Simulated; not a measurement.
Strength of the Sn–H bond: SnH2(CH3)(CN) → SnH(CH3)(CN) + H

Gas-phase species: SnH2(CH3)(CN), singlet; SnH(CH3)(CN), doublet; H atom, doublet. The bond broken is the one whose loss leaves SnH(CH3)(CN) `[CH3][SnH][C]#N`, relaxed to its own shape; its unpaired electron may spread away from that site.

Shapes, held fixed at every level: PBE0-D4/def2-TZVP. Programs: an electronic-structure code. The zero-point and thermal change to 298 K, harmonic and unscaled (PBE0-D4/def2-TZVP), is -15.4 kJ/mol.

```tsv
level	kind	ΔH(298 K) (kJ/mol)	less CCSD(T)/def2-TZVPP
MP2/def2-TZVPP	perturbation theory	+311.2	-8.2
HF/def2-SVP	Hartree–Fock	+236.9	-82.5
wB97M-V/def2-TZVPP	range-separated hybrid	+316.6	-2.8
wB97X-V/def2-TZVPP	range-separated hybrid	+323.1	+3.7
B2PLYP/def2-TZVPP	double hybrid	+311.0	-8.4
CCSD(T)/def2-SVP	coupled cluster or CI	+304.5	-14.9
CCSD(T)/def2-TZVPP	coupled cluster or CI	+319.4	0.0
```

The highest level, CCSD(T)/def2-TZVPP, gives ΔH(298 K) = +319.4 kJ/mol; the levels span +236.9 to +323.1. The column of differences is taken from that level and isn't an error. Hartree–Fock misses the correlation of the pair that is broken and comes out low. No measured value is set beside it here. Open shells run unrestricted. For atoms past krypton def2 sets carry core potentials with scalar relativity. Outer-core shells of Sn are correlated, in sets that cover them unevenly.

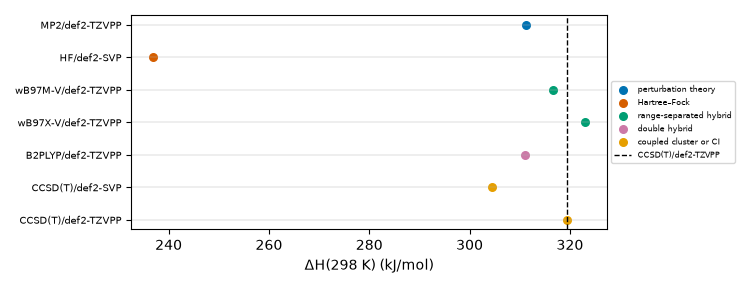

The values of the table, level by level.

Cost: 17 timed runs behind this took 0.05 s to 2.3 min of wall time each (median 7.5 s), on 2 to 4 threads of Intel Xeon at 2.8 GHz (where recorded). For example: CCSD(T)/def2-SVP single point (2 runs), 6.5 to 7.5 s each; CCSD(T)/def2-TZVPP single point (2 runs), 2.3 min each. The times give a sense of scale, and aren't a controlled comparison. Some hosts were shared, so the times are rough. The program was a development build.
